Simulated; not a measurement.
## Simulated STM of V(100)-(3x1)-As, hollow site

Wanted: filled- and empty-state images of V(100)-(3x1)-As, hollow site.

Program: an electronic-structure code. Level of theory: plane-wave DFT, LDA, built-in PAW, in the first sound run; inputs show where later runs differ. Results are calculated unless marked as measured.

## (1) The starting structure

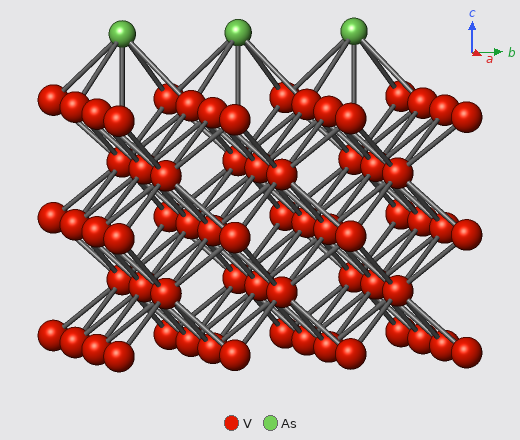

The cell as given, from the side, with the c axis up (vanadium red, arsenic green). 1×3×1 cells are drawn. Some periodic images of atoms are drawn too.

The cell holds 16 atoms: 15 V and 1 As. Its edges and angles: a = 9.060 Å, b = 3.020 Å, c = 24.810 Å, α = 90.0°, β = 90.0°, γ = 90.0°. Vacuum lies along c.

## (2) Relaxation

The structure is relaxed first, because levels and dipoles at a surface follow the positions of the outer atoms.

The input, input.yaml:

```yaml
crystal:
  lattice:
    - [9.06, 0.0, 0.0]
    - [0.0, 3.02, 0.0]
    - [0.0, 0.0, 24.8103491181]
  atoms:
    - { symbol: V, position: [0.0, 0.0, 0.3425989679] }
    - { symbol: V, position: [0.33333333, 0.0, 0.3425989679] }
    - { symbol: V, position: [0.66666667, 0.0, 0.3425989679] }
    - { symbol: V, position: [0.16666667, 0.5, 0.4034606669] }
    - { symbol: V, position: [0.5, 0.5, 0.4034606669] }
    - { symbol: V, position: [0.83333333, 0.5, 0.4034606669] }
    - { symbol: V, position: [0.0, 0.0, 0.4643223658] }
    - { symbol: V, position: [0.33333333, 0.0, 0.4643223658] }
    - { symbol: V, position: [0.66666667, 0.0, 0.4643223658] }
    - { symbol: V, position: [0.16666667, 0.5, 0.5251840648] }
    - { symbol: V, position: [0.5, 0.5, 0.5251840648] }
    - { symbol: V, position: [0.83333333, 0.5, 0.5251840648] }
    - { symbol: V, position: [0.0, 0.0, 0.5860457638] }
    - { symbol: V, position: [0.33333333, 0.0, 0.5860457638] }
    - { symbol: V, position: [0.66666667, 0.0, 0.5860457638] }
    - { symbol: As, position: [0.1666666667, 0.5, 0.6574010321] }
kpoints:
  mp_grid: { grid: [3, 9, 1] }
hamiltonian:
  xc: lda
scf:
  occupations: { method: fermi_dirac, width: 0.1 }
  convergence: { dr2_threshold: 1.0e-08 }
efield:
  axis: 3
  dipole_correction: true
  ramp_position: 0.97
  ramp_width: 0.06
relax:
  f_tol: 0.015
  max_steps: 90
  constraints: [{ sites: [0, 1, 2, 3, 4, 5] }]
output:
  write_potential: true
  write_density: true
  volumetric_format: npy
```

Command:

```console
dft run input.yaml --threads 4 --pin off --max-ram 12288MiB --backend cpu --events-out ev --progress --plain --runs-dir out
```

Numbers of over 12 decimals in the logs are rounded to 6 here.

What it wrote:

```text
Engine: dft, aarch64-unknown-linux-gnu
Pseudopotentials: kind: paw
Pseudopotential: V, paw, valence charge 13, recommended cutoff 420 eV (normal), V.paw
Pseudopotential: As, paw, valence charge 15, recommended cutoff 420 eV (normal), As.paw
Functional definition: SPW92
  exchange = slater_x
  correlation = pw_c
Crystal: 16 atoms, lattice volume = 678.841 Å³
Basis set: ecut = 420 eV, 13203 PW (Γ)
Bands: 126, of which v1, the nominal top of the filled ones, is band 105 counted from 1 (104 counted from 0)
Symmetry: 4 space group operations
Space group: Pmm2 (ITA 25), of the structure as read, at distance tolerance 8.8e-5 Å
k-points: 10 of 27
Non-local potential: V, projectors of the file, l = 0: 3, l = 1: 2, l = 2: 3, l = 3: 1
Non-local potential: As, projectors of the file, l = 0: 2, l = 1: 2, l = 2: 3, l = 3: 1
PAW form: soft (Blöchl's): semilocal exchange-correlation on the pseudo side does not see the compensation charge
PAW frozen core: V, regenerated for the run's functional, and the local potential with it (the file was generated under x = pbe(κ = 0.804, μ = 0.219515), c = pbe(β = 0.066725))
PAW frozen core: As, regenerated for the run's functional, and the local potential with it (the file was generated under x = pbe(κ = 0.804, μ = 0.219515), c = pbe(β = 0.066725))
PAW one-centre angular grid: V, 590 points (default); XC on 64 Gauss nodes
PAW one-centre angular grid: As, 590 points (default); XC on 64 Gauss nodes
Initial density: superposition of atomic densities (neutral atoms: chi_scale 0, normalization atom), corrected by the library's trained network
Initial wavefunctions: pseudopotential atomic-orbital guess
Functional: x = slater, c = lda
SCF iter   1: F=—  HF=-47670.860893 eV  |F-HF|=—  |Δ(HF+E_count)|=         —  Δρ=7.88e-3  dr2=4.85e-1  ethr=1.77e-3  p=-0.096 e·Å  D=-2.55e-2 V/Å  ΔV_dip=0.63 eV  dr2_dipole=9.99e-4  V_vac-E_F(+/−)=4.82/4.19 eV  ⟨swp⟩=10.1  Hψ=5659  notcnv=0
efield: sawtooth ramp at fractional position 0.9700 (set: `efield.ramp_position`, or a place that a band, a saddle search or an elastic batch's reference lends), width 0.0600; the density the first Hamiltonian is built on has a dipole p = -0.096 e·Å; the dipole correction subtracts the counter field D = -2.55e-2 V/Å, which shifts the + side's vacuum level by +0.63 eV against the − side's; the planar-averaged density in the ramp window peaks in size at 4.0e-5 e/Å³
preconditioner: auto → LDOS  [metal: Δε(μ)=0.002 eV  Ē_g=2.717 eV  σ=0.100 eV  W_gap=0.01  n_scr=116 (ndim 8)  ℏωp=12.7 eV  f_vac=0.585  D(μ)=24.16/eV (n_scr^D=192)  β→1.0]
SCF iter   2: F=—  HF=-47670.835877 eV  |F-HF|=—  |Δ(HF+E_count)|=   2.50e-2  Δρ=5.52e-3  dr2=2.23e-1  ethr=2.31e-4  p=-0.099 e·Å  D=-2.65e-2 V/Å  ΔV_dip=0.66 eV  dr2_dipole=6.51e-3  V_vac-E_F(+/−)=4.71/4.06 eV  ⟨swp⟩=3.4  Hψ=3068  notcnv=0
SCF iter   3: F=—  HF=-47670.801466 eV  |F-HF|=—  |Δ(HF+E_count)|=   3.44e-2  Δρ=1.75e-3  dr2=2.68e-2  ethr=1.06e-4  p=-0.102 e·Å  D=-2.73e-2 V/Å  ΔV_dip=0.68 eV  dr2_dipole=1.47e-3  V_vac-E_F(+/−)=4.74/4.07 eV  ⟨swp⟩=2.5  Hψ=2183  notcnv=0
SCF iter   4: F=—  HF=-47670.799195 eV  |F-HF|=—  |Δ(HF+E_count)|=   2.27e-3  Δρ=3.08e-4  dr2=1.14e-3  ethr=1.28e-5  p=-0.101 e·Å  D=-2.70e-2 V/Å  ΔV_dip=0.67 eV  dr2_dipole=1.79e-4  V_vac-E_F(+/−)=4.74/4.07 eV  ⟨swp⟩=2.0  Hψ=1690  notcnv=0
SCF iter   5: F=—  HF=-47670.799214 eV  |F-HF|=—  |Δ(HF+E_count)|=   1.89e-5  Δρ=1.83e-4  dr2=3.18e-4  ethr=5.42e-7  p=-0.101 e·Å  D=-2.68e-2 V/Å  ΔV_dip=0.67 eV  dr2_dipole=1.73e-5  V_vac-E_F(+/−)=4.74/4.07 eV  ⟨swp⟩=3.0  Hψ=1924  notcnv=0
SCF iter   6: F=—  HF=-47670.799228 eV  |F-HF|=—  |Δ(HF+E_count)|=   1.39e-5  Δρ=5.69e-5  dr2=3.72e-5  ethr=1.52e-7  p=-0.100 e·Å  D=-2.67e-2 V/Å  ΔV_dip=0.66 eV  dr2_dipole=5.22e-6  V_vac-E_F(+/−)=4.74/4.08 eV  ⟨swp⟩=2.1  Hψ=1717  notcnv=0
SCF iter   7: F=—  HF=-47670.799201 eV  |F-HF|=—  |Δ(HF+E_count)|=   2.62e-5  Δρ=1.80e-5  dr2=4.24e-6  ethr=1.77e-8  p=-0.100 e·Å  D=-2.66e-2 V/Å  ΔV_dip=0.66 eV  dr2_dipole=7.60e-7  V_vac-E_F(+/−)=4.74/4.08 eV  ⟨swp⟩=2.3  Hψ=1723  notcnv=0
SCF iter   8: F=—  HF=-47670.799453 eV  |F-HF|=—  |Δ(HF+E_count)|=   2.52e-4  Δρ=5.21e-6  dr2=5.49e-7  ethr=2.02e-9  p=-0.099 e·Å  D=-2.65e-2 V/Å  ΔV_dip=0.66 eV  dr2_dipole=1.08e-8  V_vac-E_F(+/−)=4.74/4.08 eV  ⟨swp⟩=2.9  Hψ=1917  notcnv=0
SCF iter   9: F=—  HF=-47670.799453 eV  |F-HF|=—  |Δ(HF+E_count)|=   9.09e-8  Δρ=3.64e-6  dr2=1.43e-7  ethr=2.62e-10  p=-0.099 e·Å  D=-2.64e-2 V/Å  ΔV_dip=0.66 eV  dr2_dipole=9.20e-10  V_vac-E_F(+/−)=4.74/4.08 eV  ⟨swp⟩=2.8  Hψ=2008  notcnv=0
SCF iter  10: F=—  HF=-47670.799453 eV  |F-HF|=—  |Δ(HF+E_count)|=   3.69e-9  Δρ=1.16e-6  dr2=1.30e-8  ethr=6.81e-11  p=-0.099 e·Å  D=-2.64e-2 V/Å  ΔV_dip=0.65 eV  dr2_dipole=6.78e-10  V_vac-E_F(+/−)=4.74/4.08 eV  ⟨swp⟩=2.3  Hψ=1812  notcnv=0
SCF iter  11: F=-47670.799453 eV  HF=-47670.799453 eV  |F-HF|=2.04e-10  |Δ(HF+E_count)|=   1.16e-8  Δρ=3.70e-7  dr2=1.44e-9  ethr=4.76e-12  p=-0.099 e·Å  D=-2.64e-2 V/Å  ΔV_dip=0.65 eV  dr2_dipole=1.49e-11  V_vac-E_F(+/−)=4.74/4.08 eV  ⟨swp⟩=9.9  Hψ=7629  notcnv=0
SCF 1 converged in 11 iterations: F = -47670.799453 eV  dr2 = 1.44e-9
  greatest PAW one-centre occupation: 1.000 electrons in one spin orbital (limit 2), on the V atom at site 11 (counted from 0), in its partial waves of l = 0
relax step   1: F+E_penalty+E_count = -47670.79945331 eV  Δ(F+E_penalty+E_count) = +0.000e0 eV  max|allowed force component| = 2.613e0 eV/Å  Δτ_max = 0.0000 Å  (11 SCF iters, accepted)
Initial density: handed on by an earlier stage of this run
Initial wavefunctions: those handed on with the density
iter 1 solved again at ethr=1.72e-3 eV; its pass at ethr=3.10e-3 eV (dr2=3.62e0 eV) is discarded
SCF iter   1: F=—  HF=-47671.637086 eV  |F-HF|=—  |Δ(HF+E_count)|=         —  Δρ=1.01e-2  dr2=3.66e0  ethr=1.72e-3  p=-0.099 e·Å  D=-2.64e-2 V/Å  ΔV_dip=0.65 eV  dr2_dipole=6.20e-1  V_vac-E_F(+/−)=4.78/4.12 eV  ⟨swp⟩=1.0  Hψ=4361  notcnv=0
efield: sawtooth ramp at fractional position 0.9700 (set: `efield.ramp_position`, or a place that a band, a saddle search or an elastic batch's reference lends), width 0.0600; the density the first Hamiltonian is built on has a dipole p = -0.099 e·Å; the dipole correction subtracts the counter field D = -2.64e-2 V/Å, which shifts the + side's vacuum level by +0.65 eV against the − side's; the planar-averaged density in the ramp window peaks in size at 6.9e-6 e/Å³
preconditioner: auto → LDOS  [metal: Δε(μ)=0.008 eV  Ē_g=2.763 eV  σ=0.100 eV  W_gap=0.02  n_scr=116 (ndim 8)  ℏωp=12.7 eV  f_vac=0.590  D(μ)=23.18/eV (n_scr^D=170)  β→1.0]
[...]
relax step   6: F+E_penalty+E_count = -47672.75946171 eV  Δ(F+E_penalty+E_count) = -4.769e-2 eV  max|allowed force component| = 2.228e-1 eV/Å  Δτ_max = 0.1212 Å  (11 SCF iters, accepted)
[...]
relax step   7: F+E_penalty+E_count = -47672.76379120 eV  Δ(F+E_penalty+E_count) = -4.329e-3 eV  max|allowed force component| = 2.114e-2 eV/Å  Δτ_max = 0.0368 Å  (9 SCF iters, accepted)
SCF iter   1: F=—  HF=-47672.763919 eV  |F-HF|=—  |Δ(HF+E_count)|=         —  Δρ=4.58e-4  dr2=5.75e-3  ethr=9.09e-6  p=-0.088 e·Å  D=-2.34e-2 V/Å  ΔV_dip=0.58 eV  dr2_dipole=1.00e-4  V_vac-E_F(+/−)=4.66/4.08 eV  ⟨swp⟩=2.0  Hψ=1925  notcnv=0
efield: sawtooth ramp at fractional position 0.9700 (set: `efield.ramp_position`, or a place that a band, a saddle search or an elastic batch's reference lends), width 0.0600; the density the first Hamiltonian is built on has a dipole p = -0.088 e·Å; the dipole correction subtracts the counter field D = -2.34e-2 V/Å, which shifts the + side's vacuum level by +0.58 eV against the − side's; the planar-averaged density in the ramp window peaks in size at 1.4e-6 e/Å³
preconditioner: auto → LDOS  [metal: Δε(μ)=0.019 eV  Ē_g=2.936 eV  σ=0.100 eV  W_gap=0.05  n_scr=116 (ndim 8)  ℏωp=12.7 eV  f_vac=0.610  D(μ)=20.95/eV (n_scr^D=146)  β→1.0]
SCF iter   2: F=—  HF=-47672.763667 eV  |F-HF|=—  |Δ(HF+E_count)|=   2.52e-4  Δρ=1.80e-4  dr2=6.45e-4  ethr=2.74e-6  p=-0.089 e·Å  D=-2.36e-2 V/Å  ΔV_dip=0.59 eV  dr2_dipole=1.01e-5  V_vac-E_F(+/−)=4.67/4.08 eV  ⟨swp⟩=1.7  Hψ=1574  notcnv=0
SCF iter   3: F=—  HF=-47672.763657 eV  |F-HF|=—  |Δ(HF+E_count)|=   1.01e-5  Δρ=6.61e-5  dr2=8.10e-5  ethr=3.07e-7  p=-0.088 e·Å  D=-2.34e-2 V/Å  ΔV_dip=0.58 eV  dr2_dipole=3.15e-6  V_vac-E_F(+/−)=4.66/4.08 eV  ⟨swp⟩=3.0  Hψ=2042  notcnv=0
SCF iter   4: F=—  HF=-47672.763625 eV  |F-HF|=—  |Δ(HF+E_count)|=   3.19e-5  Δρ=1.51e-5  dr2=2.60e-6  ethr=3.86e-8  p=-0.088 e·Å  D=-2.35e-2 V/Å  ΔV_dip=0.58 eV  dr2_dipole=2.62e-8  V_vac-E_F(+/−)=4.66/4.08 eV  ⟨swp⟩=2.6  Hψ=2018  notcnv=0
SCF iter   5: F=—  HF=-47672.763881 eV  |F-HF|=—  |Δ(HF+E_count)|=   2.56e-4  Δρ=3.95e-6  dr2=1.18e-7  ethr=1.24e-9  p=-0.088 e·Å  D=-2.35e-2 V/Å  ΔV_dip=0.58 eV  dr2_dipole=8.31e-11  V_vac-E_F(+/−)=4.66/4.08 eV  ⟨swp⟩=2.3  Hψ=1874  notcnv=0
SCF iter   6: F=—  HF=-47672.763881 eV  |F-HF|=—  |Δ(HF+E_count)|=   5.24e-7  Δρ=1.22e-6  dr2=1.41e-8  ethr=4.76e-12  p=-0.088 e·Å  D=-2.34e-2 V/Å  ΔV_dip=0.58 eV  dr2_dipole=1.89e-11  V_vac-E_F(+/−)=4.66/4.08 eV  ⟨swp⟩=10.8  Hψ=8971  notcnv=0
SCF iter   7: F=-47672.763881 eV  HF=-47672.763881 eV  |F-HF|=1.82e-9  |Δ(HF+E_count)|=   5.77e-8  Δρ=3.64e-7  dr2=1.29e-9  ethr=4.76e-12  p=-0.088 e·Å  D=-2.34e-2 V/Å  ΔV_dip=0.58 eV  dr2_dipole=4.97e-11  V_vac-E_F(+/−)=4.66/4.08 eV  ⟨swp⟩=9.3  Hψ=7331  notcnv=0
SCF 8 converged in 7 iterations: F = -47672.763881 eV  dr2 = 1.29e-9
relax step   8: F+E_penalty+E_count = -47672.76388150 eV  Δ(F+E_penalty+E_count) = -9.030e-5 eV  max|allowed force component| = 6.174e-3 eV/Å  Δτ_max = 0.0030 Å  (7 SCF iters, accepted)
NSCF: frozen V_eff on 10 k-points
the band table was solved once a step of the walk had ended and its energy, with any forces and stress, was formed, with the checks that follow a solve (5466 applications of the Hamiltonian). They found nothing against the state; the energy, forces and stress were not computed again (output.eigenvalues in the input reference)
WARN: The output density's exchange-correlation potential varies sharply where the density is thin. Do not read a vacuum level from v_tot or v_xc, or from such a field of the output density. On a cell that repeats whose density bears no net charge and no dipole along the vacuum's axis use v_es (v_loc + v_h of the components); under efield.dipole_correction with no amplitude use v_es + v_field, which holds any externa [...]
SCF converged after 7 iterations
Free energy (F): -47672.763881 eV
Harris-Foulkes:  -47672.763881 eV  (|F-HF|=1.82e-9)
Internal energy: -47672.061183 eV  (E = F + TS)
E sigma→0 (E₀):  -47672.412532 eV
Entropy (-TS):   -0.702698 eV (-43.919 meV/atom)
Fermi energy:    2.344648 eV
Dipole field:    D = -0.023442 V/Å  (p = -0.087942 e·Å, saw-weighted, corrected)
Work function:   Φ+ = 4.6610 eV   Φ− = 4.0794 eV
Levels:          The Fermi level and band energies are counted from a zero that moves with the ramp; work functions are not
--- Per-component energies (eV) ---
  E_band       = -5269.988460
  E_kinetic    = 5137.332423
  E_local      = -304389.242882  (includes V_loc(G=0)·N_el)
  E_nonlocal   = -1266.286744
  E_hartree    = 150274.981099
  E_xc         = -2009.500345
  E_vxc        = -2540.375438  (∫ρ·V_xc dr)
  E_paw        = -17681.355396  (= ΣΔE_a)
  E_vpaw       = -2757.750318  (= ΣTr[D̂ρ^β])
  E_aug_tail   = 0.003743  (compensation charges beyond the density's cutoff)
  E_efield     = 0.001031  (sawtooth field / dipole correction)
  E_vefield    = -3.627524  (∫n·V_field dr)
  E_ewald      = 122254.738412
  E_core_change = 7.267477  (= ΣΔE_core)
  E_smearing   = -0.702698  (= −TS)
  E_closure    = 0.000000  (closes the sum)
  Σ components = -47672.763881   (vs F -47672.763881, Δ=0.00e0)
--- Forces (eV/Å), atoms counted from 1 ---
  atom   1  V     -0.05113858     0.00000000     1.73854124
  atom   2  V      0.05113858     0.00000000     1.73854124
  atom   3  V      0.00000000     0.00000000     1.75586489
  atom   4  V      0.00000000     0.00000000    -1.69393200
  atom   5  V     -0.10640787     0.00000000    -1.77013242
  atom   6  V      0.10640787     0.00000000    -1.77013242
  atom   7  V     -0.00069935     0.00000000     0.00059965
  atom   8  V      0.00069935     0.00000000     0.00059965
  atom   9  V      0.00000000     0.00000000     0.00209356
  atom  10  V      0.00000000     0.00000000     0.00617354
  atom  11  V      0.00166481     0.00000000    -0.00249731
  atom  12  V     -0.00166481     0.00000000    -0.00249731
  atom  13  V      0.00459048     0.00000000    -0.00160318
  atom  14  V     -0.00459048     0.00000000    -0.00160318
  atom  15  V      0.00000000     0.00000000     0.00083635
  atom  16  As     0.00000000     0.00000000    -0.00112048
  max |Σ_I F_I| component: 2.68e-4 eV/Å
--- Band table (eV; the first three rows and the last of 10) ---
  k-point 0: bands = [... 101 lower, 2.3674, 2.4125, 2.4268, 2.5595, 2.5875, 2.6051, 2.7534, 2.7541, ... 17 higher]
  k-point 1: bands = [... 101 lower, 2.2402, 2.2728, 2.3279, 2.3363, 2.4602, 2.4805, 2.6082, 2.6374, ... 17 higher]
  k-point 2: bands = [... 101 lower, 1.8878, 1.8924, 2.0529, 2.1093, 2.3573, 2.4451, 2.5938, 2.5978, ... 17 higher]
  k-point 9: bands = [... 101 lower, 2.0720, 2.0855, 2.1114, 2.2592, 2.3336, 2.5526, 2.6124, 2.7187, ... 17 higher]
--- Relaxed structure (8 steps of the walk, 8 accepted, 0 SCFs on fresh bases) ---
  F+E_penalty+E_count = -47672.76388150 eV   max|allowed force component| = 6.174e-3 eV/Å
  atoms:
    - { symbol: V, position: [1.666666665789407e-9, 0.0, 0.3425989679] }
    - { symbol: V, position: [0.333333, 0.0, 0.3425989679] }
    - { symbol: V, position: [0.666667, 0.0, 0.3425989679] }
    - { symbol: V, position: [0.166667, 0.500000, 0.403461] }
    - { symbol: V, position: [0.500000, 0.500000, 0.403461] }
    - { symbol: V, position: [0.833333, 0.500000, 0.403461] }
    - { symbol: V, position: [-1.8595873961675027e-5, 0.0, 0.459250] }
    - { symbol: V, position: [0.333352, 0.0, 0.459250] }
    - { symbol: V, position: [0.666667, 0.0, 0.459009] }
    - { symbol: V, position: [0.166667, 0.500000, 0.517461] }
    - { symbol: V, position: [0.501536, 0.500000, 0.518372] }
    - { symbol: V, position: [0.831798, 0.500000, 0.518372] }
    - { symbol: V, position: [-0.0065602, 0.0, 0.572258] }
    - { symbol: V, position: [0.339894, 0.0, 0.572258] }
    - { symbol: V, position: [0.666667, 0.0, 0.565916] }
    - { symbol: As, position: [0.166667, 0.500000, 0.621003] }
```

Elapsed: 3.6 min, on 4 threads of Arm Neoverse V2, shared host; peak memory 2 GiB.

This run has no spin polarisation, although V can carry a moment.

Relaxation path:

| step | energy less that of the first step (eV) | largest force component (eV/Å) |
| --- | --- | --- |
| 1 | 0.0000 | 2.6125 |
| 2 | -0.7350 | 2.3216 |
| 3 | -1.2882 | 1.6214 |
| 4 | -1.6503 | 0.6905 |
| 5 | -1.9123 | 0.3008 |
| 6 | -1.9600 | 0.2228 |
| 7 | -1.9643 | 0.0211 |
| 8 | -1.9644 | 0.0062 |

The run keeps the 4 symmetry operations that it works with, so distortions that break them were not tested.

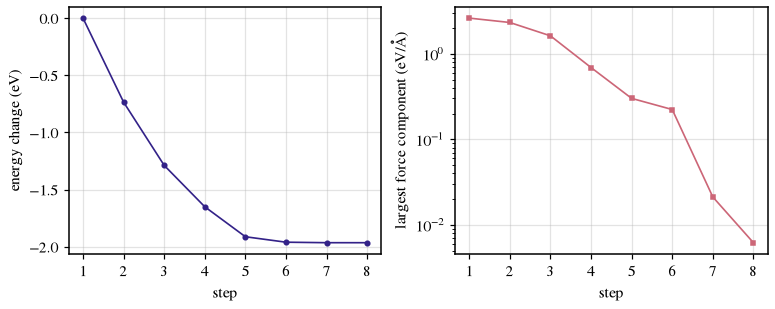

Energy and largest force along the relaxation.

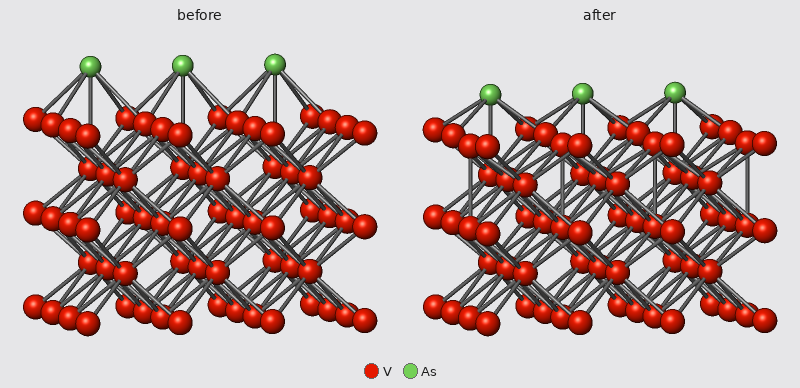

Before and after, at one scale.

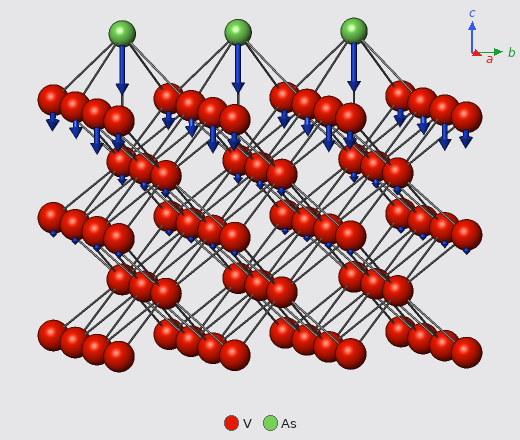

Displacements in the relaxation, exaggerated; the longest in the cell stands for 0.90 Å. 1×3×1 cells are drawn. Some periodic images of atoms are drawn too.

The atoms that moved most (Å):

| atom | dx | dy | dz | length |
| --- | --- | --- | --- | --- |
| As16 | 0.000 | 0.000 | -0.903 | 0.903 |
| V15 | 0.000 | 0.000 | -0.499 | 0.499 |
| V14 | 0.059 | 0.000 | -0.342 | 0.347 |
| V13 | -0.059 | 0.000 | -0.342 | 0.347 |
| V10 | 0.000 | 0.000 | -0.192 | 0.192 |
| V11 | 0.014 | 0.000 | -0.169 | 0.170 |
| V12 | -0.014 | 0.000 | -0.169 | 0.170 |
| V9 | 0.000 | 0.000 | -0.132 | 0.132 |

This step gave:

```
energy at zero smearing        : -47672.4125 eV
work function, upper face      : 4.661 eV
work function, lower face      : 4.079 eV
dipole along the normal        : -0.08794 e·Å
step between the vacuum levels : 0.5816 eV
```

The relaxation took 8 steps and lowered the energy by 2.0 eV; the largest force on the free atoms ends at 0.0062 eV/Å.

The work function of the upper face is 4.66 eV.

(Continued in part 2 of 3.)

[Logs are printed without paths, hosts, clocks, repeated set-up lines and the standing remarks that a program may print on its own settings, such as how far it seeks lower states.]

[Hosts, paths, dates, database ids (printed as entryN), source tags and the programs' standing remarks are cut or masked in the printed files.]
